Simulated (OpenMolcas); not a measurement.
## V⁴⁺ complex: multiconfigurational calculation

System: V⁴⁺ with 6 ligands (CN; octahedron, 1.88 Å), neutralised by 6 outer point charges of +0.33 e, whose field is part of the energies.
Method: state-averaged SS-CASPT2, IPEA shift 0.25, imaginary shift 0.2 hartree, closed shells 3s 3p of the metal and the valence shells of the ligands correlated, active space 1 electron in the shell 3d, basis ANO-RCC-VDZP on the metal and ANO-RCC-VDZP on the ligands, DKH2 scalar Hamiltonian, spin-orbit coupling by RASSI with atomic mean-field integrals (OpenMolcas).

**The input**
```
&GATEWAY
Coord
13

V 0.0 0.0 0.0
C 1.880000 0.000000 0.000000
N 3.040000 0.000000 0.000000
C 0.000000 1.880000 0.000000
N 0.000000 3.040000 0.000000
C -1.880000 0.000000 0.000000
N -3.040000 0.000000 0.000000
C 0.000000 -1.880000 0.000000
N 0.000000 -3.040000 0.000000
C 0.000000 0.000000 1.880000
N 0.000000 0.000000 3.040000
C 0.000000 0.000000 -1.880000
N 0.000000 0.000000 -3.040000
Basis=V.ANO-RCC-VDZP,C.ANO-RCC-VDZP,N.ANO-RCC-VDZP
Group=XYZ
NoMove
AngMom=0.0 0.0 0.0
AMFI
RICD
XField
3 Angstrom 0
5.840000 0.000000 0.000000 0.333333
0.000000 5.840000 0.000000 0.333333
0.000000 0.000000 5.840000 0.333333
&SEWARD
&RASSCF
FileOrb=start.orb
Symmetry=1
Spin=2
nActEl=1 0 0
Inactive=24 27
Ras2=5 0
CIRoot=5 5 1
SDav=5
CIMx=300
Iter=150 100
PrWF=0.3
OrbListing=Nothing
MaxOrb=0
LevShft=1.0
>>> COPY $Project.JobIph JOB001
&RASSI
NrOfJobIphs=1 5
1 2 3 4 5
IphNames
JOB001
EJob
SpinOrbit
DIPRint=1.0
SOCoupling=1000.0
Subsets=2
Property=9
'ANGMOM' 1 'ANGMOM' 2 'ANGMOM' 3 'MLTPL  1' 1 'MLTPL  1' 2 'MLTPL  1' 3
'AMFI' 1 'AMFI' 2 'AMFI' 3
SOProperty=3
'ANGMOM' 1 'ANGMOM' 2 'ANGMOM' 3
>>> COPY JOB001 $Project.JobIph
&CASPT2
Multistate=5 1 2 3 4 5
NoMult
Frozen=8 9
IPEA=0.25
Imaginary=0.2
MaxIter=60
WThr=0.0 0.3 0.05
PrWF=0.5
NoMix
```

The file start.orb holds starting orbitals from an earlier step. A driver script formed the levels outside the program, from RASSI's spin-orbit matrix and the CASPT2 energies (for multi-state variants, the effective Hamiltonian), averaged over the components of each term or state. The log and the time are those of the CASPT2 step.

Hardware: 1 thread of Arm Neoverse V1, 24 GiB of memory available, shared host.

Launched with:
```bash
OMP_NUM_THREADS=1 MOLCAS_MEM=2457 MOLCAS_PROJECT=a pymolcas a.inp > a.log  # once for each step of the input, in one work folder
```

**Output (extracts)**
```
--- CASPT2 ---
Orbital specifications:
      -----------------------

      Symmetry species                           1   2
                                                ag  au
      Frozen orbitals                            8   9
      Inactive orbitals                         16  18
      Active orbitals                            5   0
      Secondary orbitals                        70  76
      Deleted orbitals                           0   0
      Number of basis functions                 99 103
Type of calculation                        SS-CASPT2
      Fock operator                              state-specific
      IPEA shift                                 0.25
      Real shift                                 0.00
      Imaginary shift                            0.20
      The input orbitals will be transformed to quasi-canonical
Reference energy:       -1502.7307515059
      E2 (Non-variational):      -2.2334570402
      Shift correction:          -0.0153900276
      E2 (Variational):          -2.2488470678
      Total energy:           -1504.9795985737
      Residual norm:              0.0000004432
      Reference weight:           0.54646
      Contributions to the CASPT2 correlation energy
      Active & Virtual Only:         -0.0000000055
      One Inactive Excited:          -0.0859489802
      Two Inactive Excited:          -2.1475080545
Reference energy:       -1502.7307515059
      E2 (Non-variational):      -2.2334605915
      Shift correction:          -0.0153898027
      E2 (Variational):          -2.2488503942
      Total energy:           -1504.9796019001
      Residual norm:              0.0000004431
      Reference weight:           0.54647
      Contributions to the CASPT2 correlation energy
      Active & Virtual Only:         -0.0000000055
      One Inactive Excited:          -0.0859580168
      Two Inactive Excited:          -2.1475025691
::    CASPT2 Root  1     Total energy:  -1504.97959857
::    CASPT2 Root  2     Total energy:  -1504.97960190
::    CASPT2 Root  3     Total energy:  -1504.97959749
::    CASPT2 Root  4     Total energy:  -1504.75013846
::    CASPT2 Root  5     Total energy:  -1504.75008871
```

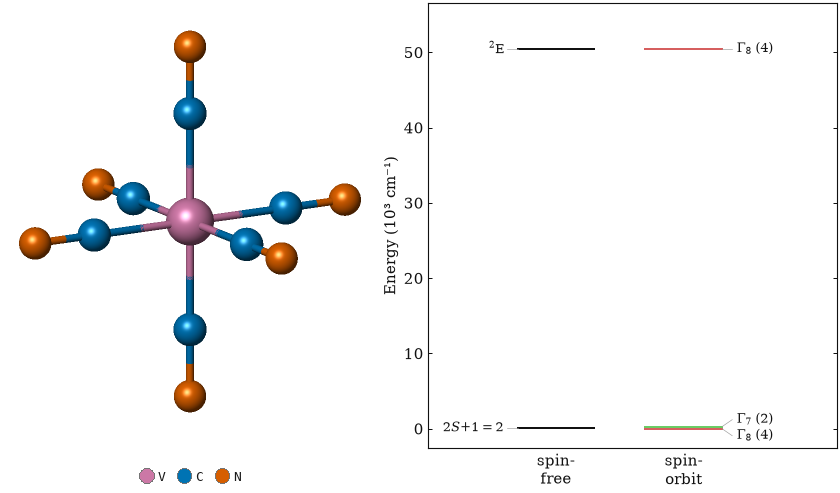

**Figure 1.** V⁴⁺ (3d) with 6 ligands, CN⁻ (bound by C), at 1.88 Å (arrangement: octahedron, Oh), neutralised by outer point charges of +0.33 e, and its levels. Labels give the representation in O, Td, D4 or D3 as the site allows (double group for half-integer spin) where it could be assigned and, in brackets, the degeneracy; spin-free states, where drawn, share the zero of the spin-orbit levels. The ground level is Γ₈, 4-fold degenerate, 100 % from states of spin multiplicity 2. The next level lies at 263 cm⁻¹ (Γ₇).

**Key numbers**

- outcome: converged
- energy of the lowest spin-free term: −1504.97960 hartree
- energy of the lowest spin-orbit level: −1504.98000 hartree
- CASPT2 correlation energy: −2.2488 hartree
- largest spread among components of a term: 10.9 cm⁻¹
- lowest reference weight: 0.546
- wall time: 50 s
- peak memory: 0.18 GiB

**Remarks**

Limits: covalent bonds, ligand orbitals missing from the active space; distances are set from ionic radii, not optimised.
